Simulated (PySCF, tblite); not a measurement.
# PN: metal-cation adducts

What do calculations give for the metal-cation adducts of PN (`N#P`)?

Programs: tblite 0.8.0 and PySCF 2.14.0, with routines of our own; each step states its level. All values are computed. Atoms count from 0.

1 further run of the same task is left out (for a known fault of the program).

## (1) The starting structure

2 atoms, charge 0, multiplicity 1; geometry from: start built from the parent or by distance geometry.

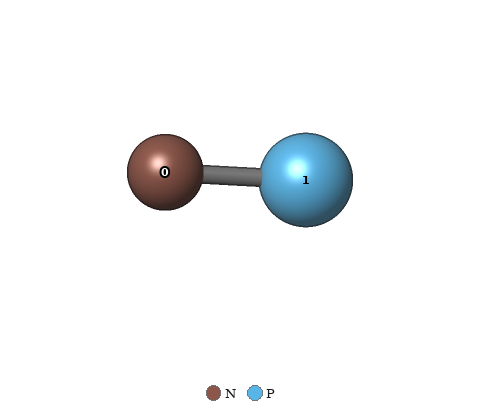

The starting geometry (nitrogen brown, phosphorus blue).

## (2) Relaxing the molecule with GFN2-xTB

What the job is given:

```
{"job": {"kind": "relax", "xc": "GFN2-xTB", "basis": "xTB"}, "charge": 0, "multiplicity": 1}
N      0.758300    -0.006100    -0.005300
P     -0.752800     0.008700    -0.023000
```

On the command line:

```bash
OMP_NUM_THREADS=1 python redox_run.py task.json out
```

This one command runs all jobs of the session in turn.

Standard output:

```text
step      E/eV     max force
  0    -146.64800    3.950
  1    -146.57198    6.705
  2    -146.75384    0.954
  3    -146.75896    0.195
  4    -146.75917    0.008
```

The steps of the relaxation: (the energy doesn't fall at every step)

```
step  energy from step 0 (eV)  largest force (eV/Å)
   0                   0.0000                3.9505
   1                   0.0760                6.7048
   2                  -0.1058                0.9541
   3                  -0.1110                0.1950
   4                  -0.1112                0.0080
```

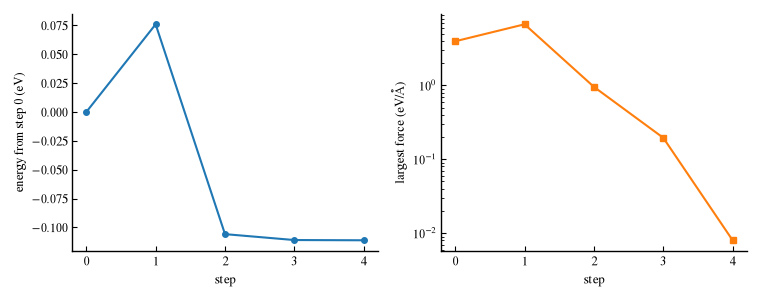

Energy and largest force along the relaxation.

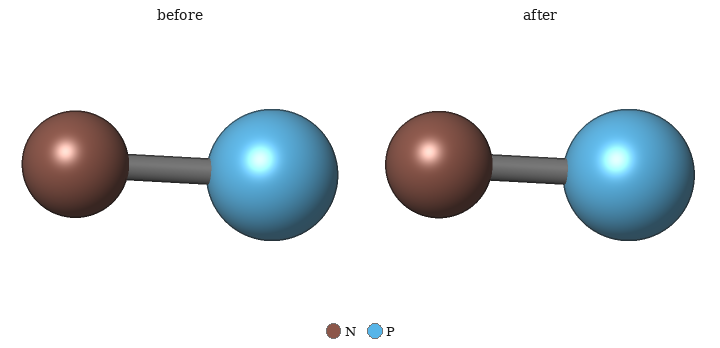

The geometry before (left) and after (right).

The bond:

```
 bond  before (Å)  after (Å)  change (Å)
N0–P1       1.511      1.458      -0.053
```

The end geometry stands in the next job.

## (3) Harmonic vibrations with GFN2-xTB

What the job is given:

```
{"job": {"kind": "ir", "xc": "GFN2-xTB", "basis": "xTB"}, "charge": 0, "multiplicity": 1}
N      0.731842    -0.005859    -0.005592
P     -0.726328     0.008395    -0.022705
```

Standard output:

```text
mode    cm-1     km/mol
  1    1593.2     14.04
ZPE 9.530  H(298)-E 18.215  G(298)-E -44.591 kJ/mol  S 210.65 J/(mol K)
```

The strongest bands and the atoms that carry them (share of the mass-weighted mode):

```
cm⁻¹  km/mol             atoms
1593    14.0  N0 69 %, P1 31 %
```

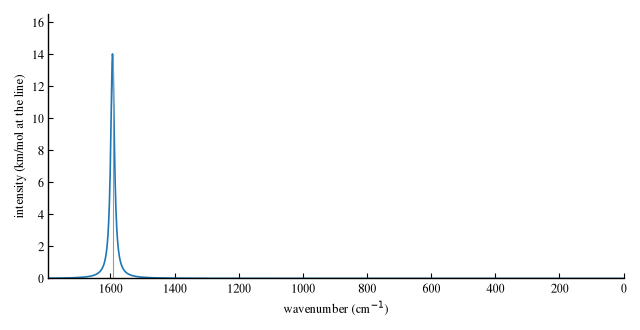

The infrared spectrum from these modes, unscaled. Lines are broadened to a width of 14 cm⁻¹ (Lorentzian).

## (4) Optimising the geometry at PBE0-D3(BJ)/def2-SVP

What the job is given:

```
{"job": {"xc": "PBE0", "basis": "def2-SVP", "d3": "d3bj", "grid": 1, "kind": "geom"}, "charge": 0, "multiplicity": 1}
N      0.731842    -0.005859    -0.005592
P     -0.726328     0.008395    -0.022705
```

Standard output:

```text
step   0  E = -395.71149921  max force = 0.046585
step   1  E = -395.71277294  max force = 0.005238
step   2  E = -395.71279048  max force = 0.000421
step   3  E = -395.71279056  max force = 0.000004
optimisation converged
```

Run time: 1.1 s. Hardware: 1 thread of Arm Neoverse V1, shared host.

Along the way:

```
step  energy from step 0 (eV)  largest force component (eV/Å)
   0                   0.0000                          2.3955
   1                  -0.0347                          0.2693
   2                  -0.0351                          0.0216
   3                  -0.0351                          0.0002
```

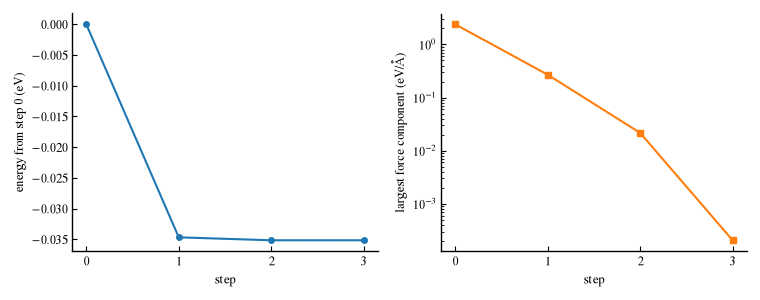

Energy and largest force along the relaxation.

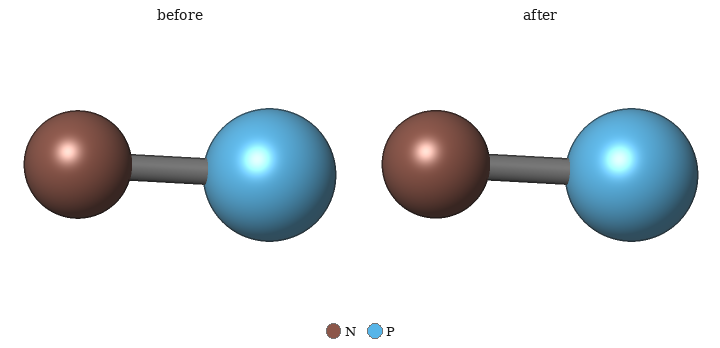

Before and after, at one scale.

The bond:

```
 bond  before (Å)  after (Å)  change (Å)
N0–P1       1.458      1.489      +0.030
```

The final coordinates are the input of the step that follows.

```
                         at the end point           value
  point group (found at 0.08 Å tolerance)           Cinfv
rotational constants (GHz, main isotopes)  23.649, 23.649
                        dipole moment (D)            2.54
```

## (5) Harmonic vibrations (PN): PBE0-D3(BJ)/def2-SVP

What the job is given:

```
{"job": {"xc": "PBE0", "basis": "def2-SVP", "d3": "d3bj", "grid": 2, "kind": "hessian"}, "charge": 0, "multiplicity": 1}
N      0.746975    -0.006133    -0.005339
P     -0.741470     0.008552    -0.022955
```

Standard output:

```text
coarse grid: 2688 points
cycle   1  E = -395.5881970437  dE =  1.107e-01  |g| = 5.348e-01  |ddm| = 1.814e+00
cycle   2  E = -394.8813098375  dE =  7.069e-01  |g| = 1.585e+00  |ddm| = 1.829e+00
cycle   3  E = -395.6710923924  dE = -7.898e-01  |g| = 2.471e-02  |ddm| = 1.457e+00
cycle   4  E = -395.6712810995  dE = -1.887e-04  |g| = 1.044e-02  |ddm| = 4.939e-02
cycle   5  E = -395.6713103758  dE = -2.928e-05  |g| = 3.323e-03  |ddm| = 1.035e-02
cycle   6  E = -395.6713132017  dE = -2.826e-06  |g| = 8.933e-04  |ddm| = 2.966e-03
final grid: 22920 points
cycle   7  E = -395.7127834005  dE =  2.976e-06  |g| = 5.307e-03  |ddm| = 1.064e-02
cycle   8  E = -395.7127169328  dE =  6.647e-05  |g| = 1.694e-02  |ddm| = 1.588e-02
cycle   9  E = -395.7127904214  dE = -7.349e-05  |g| = 2.793e-04  |ddm| = 1.235e-02
cycle  10  E = -395.7127904443  dE = -2.298e-08  |g| = 1.611e-05  |ddm| = 2.991e-04
cycle  11  E = -395.7127904444  dE = -6.219e-11  |g| = 8.289e-06  |ddm| = 2.138e-05
converged SCF energy = -395.7127904444

mode    cm-1
  1    1431.4
ZPE 8.562  H(298)-E 17.255  G(298)-E -45.662 kJ/mol  S 211.02 J/(mol K)
```

Run time: 2 s. Hardware: 1 thread of Arm Neoverse V1, shared host.

Zero-point energy 8.56 kJ/mol (xTB gave 9.53).

## (6) Single point (PN): wB97X-D3(BJ)/def2-TZVP

Geometry: PBE0-D3(BJ)/def2-SVP.

What the job is given:

```
{"job": {"kind": "sp", "xc": "wB97X", "basis": "def2-TZVP", "d3": "d3bj", "grid": 2}, "charge": 0, "multiplicity": 1}
N      0.746975    -0.006133    -0.005339
P     -0.741470     0.008552    -0.022955
```

Standard output:

```text
coarse grid: 2688 points
cycle   1  E = -396.0648011666  dE = -3.627e-02  |g| = 4.329e-01  |ddm| = 1.434e+00
cycle   2  E = -395.9711533454  dE =  9.365e-02  |g| = 7.816e-01  |ddm| = 7.037e-01
cycle   3  E = -396.1140745938  dE = -1.429e-01  |g| = 2.801e-02  |ddm| = 4.187e-01
cycle   4  E = -396.1142544018  dE = -1.798e-04  |g| = 1.052e-02  |ddm| = 4.108e-02
cycle   5  E = -396.1142848601  dE = -3.046e-05  |g| = 1.752e-03  |ddm| = 1.034e-02
cycle   6  E = -396.1142867021  dE = -1.842e-06  |g| = 7.590e-04  |ddm| = 3.982e-03
final grid: 22920 points
cycle   7  E = -396.1130020488  dE = -6.962e-06  |g| = 9.468e-04  |ddm| = 1.034e-02
cycle   8  E = -396.1130020103  dE =  3.850e-08  |g| = 1.234e-03  |ddm| = 1.379e-03
cycle   9  E = -396.1130023439  dE = -3.335e-07  |g| = 2.387e-04  |ddm| = 7.356e-04
cycle  10  E = -396.1130023649  dE = -2.102e-08  |g| = 4.938e-05  |ddm| = 2.903e-04
cycle  11  E = -396.1130023662  dE = -1.356e-09  |g| = 1.987e-05  |ddm| = 9.542e-05
converged SCF energy = -396.1130023662
```

It took 0.55 s on 1 thread of Arm Neoverse V1, shared host.

## (7) Optimising the geometry with GFN2-xTB

This step treats BePN (+2), `N#P.[Be+2]`.

What the job is given:

```
{"job": {"kind": "relax", "xc": "GFN2-xTB", "basis": "xTB"}, "charge": 2, "multiplicity": 1}
N      0.763200    -0.012300    -0.010600
P     -0.752200     0.017200    -0.046000
Be     2.509100     0.158600     0.030700
```

Standard output:

```text
step      E/eV     max force
  0    -134.67732    2.857
  1    -134.84606    2.467
  2    -134.89712    4.304
  3    -135.07515    1.264
  4    -135.11293    0.472
  5    -135.11857    0.180
  6    -135.11919    0.131
  7    -135.12004    0.108
  8    -135.12098    0.085
  9    -135.12129    0.046
 10    -135.12134    0.007
```

Along the way:

```
step  energy from step 0 (eV)  largest force (eV/Å)
   0                   0.0000                2.8571
   1                  -0.1687                2.4671
   2                  -0.2198                4.3044
   3                  -0.3978                1.2645
   4                  -0.4356                0.4725
   5                  -0.4412                0.1803
   6                  -0.4419                0.1310
   7                  -0.4427                0.1078
   8                  -0.4437                0.0845
   9                  -0.4440                0.0463
  10                  -0.4440                0.0071
```

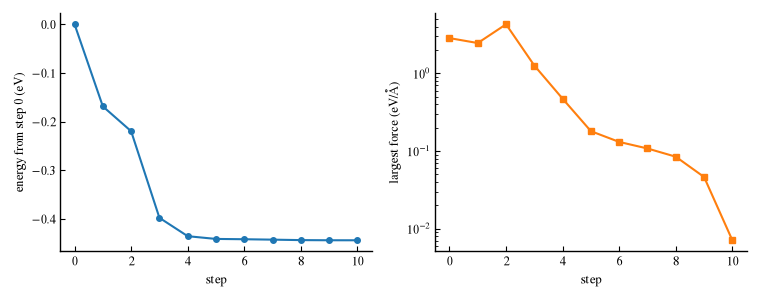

Energy and largest force along the relaxation.

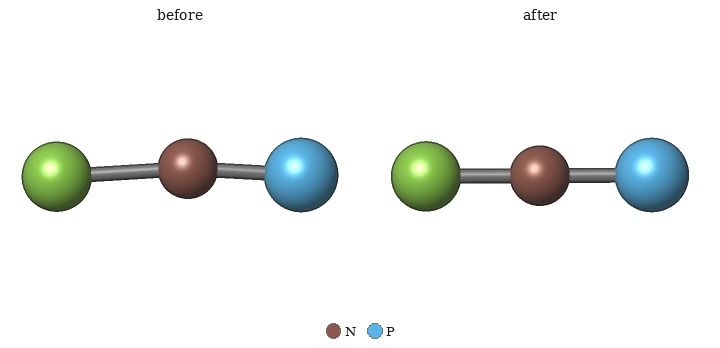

Before and after, at one scale.

Close pairs (by a distance rule), those that changed most:

```
  bond  before (Å)  after (Å)  change (Å)
N0–Be2       1.755      1.521      -0.234
 N0–P1       1.516      1.497      -0.019
```

The next job starts from the end point, and lists it.

## (8) Harmonic vibrations with GFN2-xTB

What the job is given:

```
{"job": {"kind": "ir", "xc": "GFN2-xTB", "basis": "xTB"}, "charge": 2, "multiplicity": 1}
N      0.832194     0.054386    -0.008805
P     -0.663137    -0.009632    -0.043969
Be     2.351087     0.118772     0.026912
```

Standard output:

```text
mode    cm-1     km/mol
  1     337.8    174.63
  2     337.8    174.62
  3     841.8     66.80
  4    1498.0    286.64
ZPE 18.037  H(298)-E 28.871  G(298)-E -40.956 kJ/mol  S 234.20 J/(mol K)
```

Which atoms move in the most intense modes:

```
cm⁻¹  km/mol              atoms
 338   174.6  N0 67 %, Be2 26 %
 338   174.6  N0 67 %, Be2 26 %
 842    66.8  Be2 78 %, P1 22 %
1498   286.6   N0 74 %, P1 21 %
```

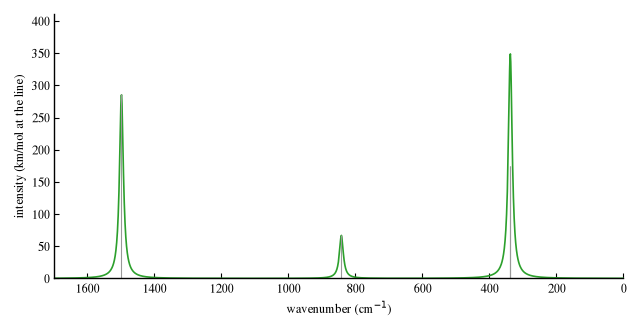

The infrared spectrum from these modes, unscaled. Lines are broadened to a width of 14 cm⁻¹ (Lorentzian).

## (9) Relaxing the molecule at PBE0-D3(BJ)/def2-SVP

This step treats BePN (+2), `N#P.[Be+2]`.

What the job is given:

```
{"job": {"xc": "PBE0", "basis": "def2-SVP", "d3": "d3bj", "grid": 1, "kind": "geom"}, "charge": 2, "multiplicity": 1}
N      0.832194     0.054386    -0.008805
P     -0.663137    -0.009632    -0.043969
Be     2.351087     0.118772     0.026912
```

Standard output:

```text
step   0  E = -409.63361674  max force = 0.016984
step   1  E = -409.63393721  max force = 0.002835
step   2  E = -409.63394459  max force = 0.000113
optimisation converged
```

Wall time 1.2 s (1 thread of Arm Neoverse V1, shared host).

Relaxation path:

```
step  energy from step 0 (eV)  largest force component (eV/Å)
   0                   0.0000                          0.8734
   1                  -0.0087                          0.1458
   2                  -0.0089                          0.0058
```

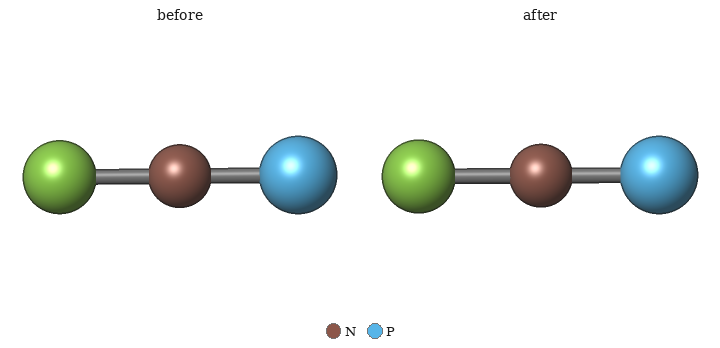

Before and after, at one scale.

Close pairs (by a distance rule), those that changed most:

```
  bond  before (Å)  after (Å)  change (Å)
N0–Be2       1.521      1.547      +0.027
 N0–P1       1.497      1.493      -0.004
```

The next job starts from the end point, and lists it.

```
                         at the end point         value
  point group (found at 0.08 Å tolerance)         Cinfv
rotational constants (GHz, main isotopes)  7.086, 7.086
```

## (10) Harmonic vibrations (BePN (+2)): PBE0-D3(BJ)/def2-SVP

What the job is given:

```
{"job": {"xc": "PBE0", "basis": "def2-SVP", "d3": "d3bj", "grid": 2, "kind": "hessian"}, "charge": 2, "multiplicity": 1}
N      0.821817     0.053526    -0.009353
P     -0.669977    -0.005744    -0.041535
Be     2.367657     0.115801     0.024680
```

Standard output:

```text
coarse grid: 3752 points
cycle   1  E = -409.5489578126  dE =  1.065e+00  |g| = 4.118e-01  |ddm| = 2.336e+00
cycle   2  E = -409.3693755092  dE =  1.796e-01  |g| = 9.403e-01  |ddm| = 1.174e+00
cycle   3  E = -409.5931039578  dE = -2.237e-01  |g| = 1.258e-01  |ddm| = 7.372e-01
cycle   4  E = -409.5972173626  dE = -4.113e-03  |g| = 5.329e-03  |ddm| = 9.376e-02
cycle   5  E = -409.5972245132  dE = -7.151e-06  |g| = 2.543e-03  |ddm| = 1.286e-02
final grid: 33952 points
cycle   6  E = -409.6339510282  dE = -1.160e-05  |g| = 1.833e-03  |ddm| = 1.136e-02
cycle   7  E = -409.6339516651  dE = -6.369e-07  |g| = 1.458e-03  |ddm| = 5.039e-03
cycle   8  E = -409.6339522225  dE = -5.574e-07  |g| = 4.184e-04  |ddm| = 1.779e-03
cycle   9  E = -409.6339522540  dE = -3.151e-08  |g| = 2.698e-04  |ddm| = 5.393e-04
cycle  10  E = -409.6339522720  dE = -1.796e-08  |g| = 2.496e-05  |ddm| = 1.865e-04
cycle  11  E = -409.6339522722  dE = -1.653e-10  |g| = 2.535e-06  |ddm| = 2.488e-05
cycle  12  E = -409.6339522722  dE =  1.023e-12  |g| = 5.548e-08  |ddm| = 2.217e-06
converged SCF energy = -409.6339522722

mode    cm-1
  1     301.0
  2     301.0
  3     844.9
  4    1544.8
ZPE 17.894  H(298)-E 28.955  G(298)-E -41.370 kJ/mol  S 235.87 J/(mol K)
```

Run time: 4.8 s. Hardware: 1 thread of Arm Neoverse V1, shared host; peak memory 0.55 GiB.

Zero-point energy 17.89 kJ/mol (xTB gave 18.04).

## (11) Single point (BePN (+2)): wB97X-D3(BJ)/def2-TZVP

Geometry: PBE0-D3(BJ)/def2-SVP.

What the job is given:

```
{"job": {"kind": "sp", "xc": "wB97X", "basis": "def2-TZVP", "d3": "d3bj", "grid": 2}, "charge": 2, "multiplicity": 1}
N      0.821817     0.053526    -0.009353
P     -0.669977    -0.005744    -0.041535
Be     2.367657     0.115801     0.024680
```

Standard output:

```text
coarse grid: 3752 points
cycle   1  E = -410.0304999860  dE =  1.058e+00  |g| = 3.659e-01  |ddm| = 1.750e+00
cycle   2  E = -410.0863818490  dE = -5.588e-02  |g| = 1.669e-01  |ddm| = 7.082e-01
cycle   3  E = -410.0909009728  dE = -4.519e-03  |g| = 9.755e-02  |ddm| = 1.770e-01
cycle   4  E = -410.0929117716  dE = -2.011e-03  |g| = 4.668e-02  |ddm| = 8.776e-02
cycle   5  E = -410.0935008218  dE = -5.891e-04  |g| = 5.778e-03  |ddm| = 3.019e-02
cycle   6  E = -410.0935363725  dE = -3.555e-05  |g| = 1.567e-03  |ddm| = 1.190e-02
cycle   7  E = -410.0935390439  dE = -2.671e-06  |g| = 3.240e-04  |ddm| = 4.347e-03
final grid: 33952 points
cycle   8  E = -410.0922328504  dE = -1.421e-05  |g| = 2.506e-03  |ddm| = 1.662e-02
cycle   9  E = -410.0922317984  dE =  1.052e-06  |g| = 3.519e-03  |ddm| = 2.759e-03
cycle  10  E = -410.0922343200  dE = -2.522e-06  |g| = 1.562e-04  |ddm| = 1.725e-03
cycle  11  E = -410.0922343319  dE = -1.189e-08  |g| = 5.982e-05  |ddm| = 2.060e-04
cycle  12  E = -410.0922343330  dE = -1.125e-09  |g| = 1.578e-05  |ddm| = 6.522e-05
converged SCF energy = -410.0922343330
```

Wall time 0.94 s (1 thread of Arm Neoverse V1, shared host).

## (12) Geometry optimisation with GFN2-xTB

This step treats CuPN+, `N#P.[Cu+]`.

What the job is given:

```
{"job": {"kind": "relax", "xc": "GFN2-xTB", "basis": "xTB"}, "charge": 1, "multiplicity": 1}
N      0.763200    -0.012300    -0.010600
P     -0.752200     0.017200    -0.046000
Cu     2.885200     0.195700     0.037800
```

Standard output:

```text
step      E/eV     max force
  0    -241.36648    4.243
  1    -241.37585    5.960
  2    -241.52511    1.298
  3    -241.57103    1.169
  4    -241.69394    0.779
  5    -241.71582    0.271
  6    -241.72111    0.072
  7    -241.72138    0.057
  8    -241.72147    0.056
  9    -241.72275    0.084
 10    -241.72294    0.043
 11    -241.72297    0.003
```

The steps of the relaxation:

```
step  energy from step 0 (eV)  largest force (eV/Å)
   0                   0.0000                4.2429
   1                  -0.0094                5.9605
   2                  -0.1586                1.2985
   3                  -0.2046                1.1686
   4                  -0.3275                0.7792
   5                  -0.3493                0.2705
   6                  -0.3546                0.0721
   7                  -0.3549                0.0573
   8                  -0.3550                0.0563
   9                  -0.3563                0.0836
  10                  -0.3565                0.0430
  11                  -0.3565                0.0030
```

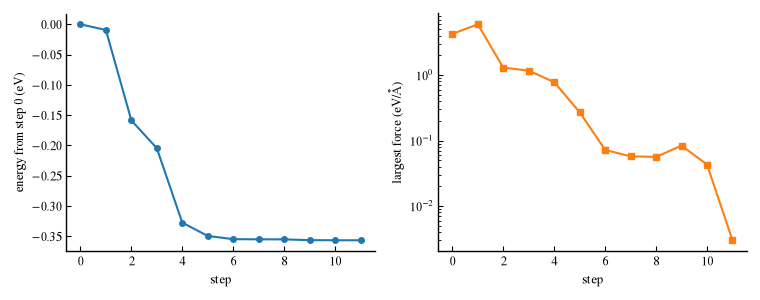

Energy and force, step by step.

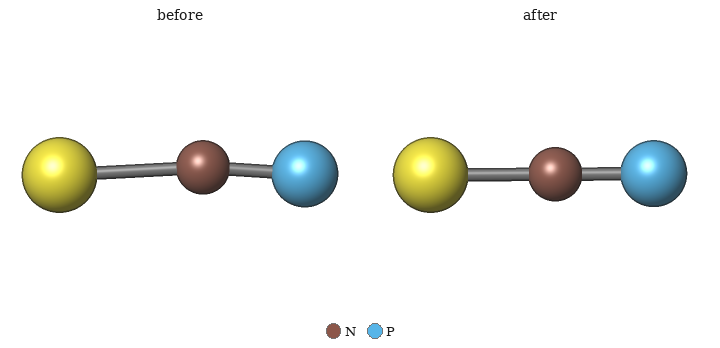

The geometry before (left) and after (right).

Close pairs (by a distance rule), those that changed most:

```
  bond  before (Å)  after (Å)  change (Å)
N0–Cu2       2.133      1.851      -0.282
 N0–P1       1.516      1.462      -0.054
```

The end geometry stands in the next job.

## (13) Harmonic vibrations with GFN2-xTB

What the job is given:

```
{"job": {"kind": "ir", "xc": "GFN2-xTB", "basis": "xTB"}, "charge": 1, "multiplicity": 1}
N      0.836153     0.060472    -0.009235
P     -0.623983    -0.013855    -0.042858
Cu     2.684078     0.154054     0.033319
```

Standard output:

```text
mode    cm-1     km/mol
  1     154.3     29.12
  2     154.4     29.13
  3     282.6      0.69
  4    1583.6      2.37
ZPE 13.008  H(298)-E 26.194  G(298)-E -54.268 kJ/mol  S 269.87 J/(mol K)
```

Which atoms move in the most intense modes:

```
cm⁻¹  km/mol                       atoms
 154    29.1            N0 84 %, P1 12 %
 154    29.1            N0 84 %, P1 12 %
 283     0.7  P1 42 %, Cu2 42 %, N0 16 %
1584     2.4            N0 71 %, P1 29 %
```

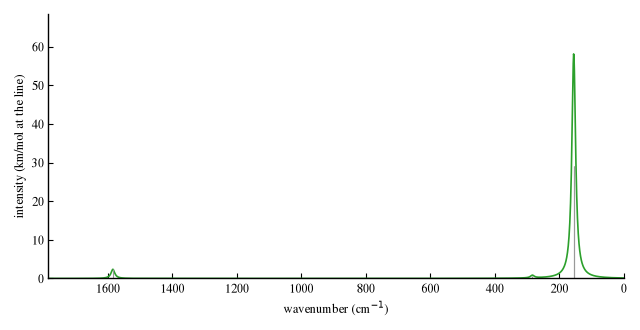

The infrared spectrum from these modes, unscaled. Lines are broadened to a width of 14 cm⁻¹ (Lorentzian).

## (14) Optimising the geometry at PBE0-D3(BJ)/def2-SVP

This step treats CuPN+, `N#P.[Cu+]`.

What the job is given:

```
{"job": {"xc": "PBE0", "basis": "def2-SVP", "d3": "d3bj", "grid": 1, "kind": "geom"}, "charge": 1, "multiplicity": 1}
N      0.836153     0.060472    -0.009235
P     -0.623983    -0.013855    -0.042858
Cu     2.684078     0.154054     0.033319
```

Standard output:

```text
step   0  E = -2035.53294908  max force = 0.029015
step   1  E = -2035.53345271  max force = 0.002701
step   2  E = -2035.53345736  max force = 0.000131
optimisation converged
```

It took 4 s on 1 thread of Arm Neoverse V1, shared host.

Step by step:

```
step  energy from step 0 (eV)  largest force component (eV/Å)
   0                   0.0000                          1.4920
   1                  -0.0137                          0.1389
   2                  -0.0138                          0.0067
```

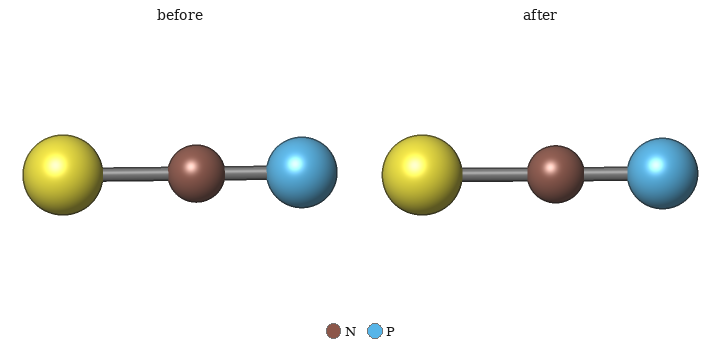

Before and after, at one scale.

Close pairs (by a distance rule), those that changed most:

```
  bond  before (Å)  after (Å)  change (Å)
 N0–P1       1.462      1.481      +0.019
N0–Cu2       1.851      1.852      +0.002
```

The next job starts from the end point, and lists it.

```
                         at the end point         value
  point group (found at 0.08 Å tolerance)         Cinfv
rotational constants (GHz, main isotopes)  2.127, 2.127
```

(Continued in part 2 of 3.)
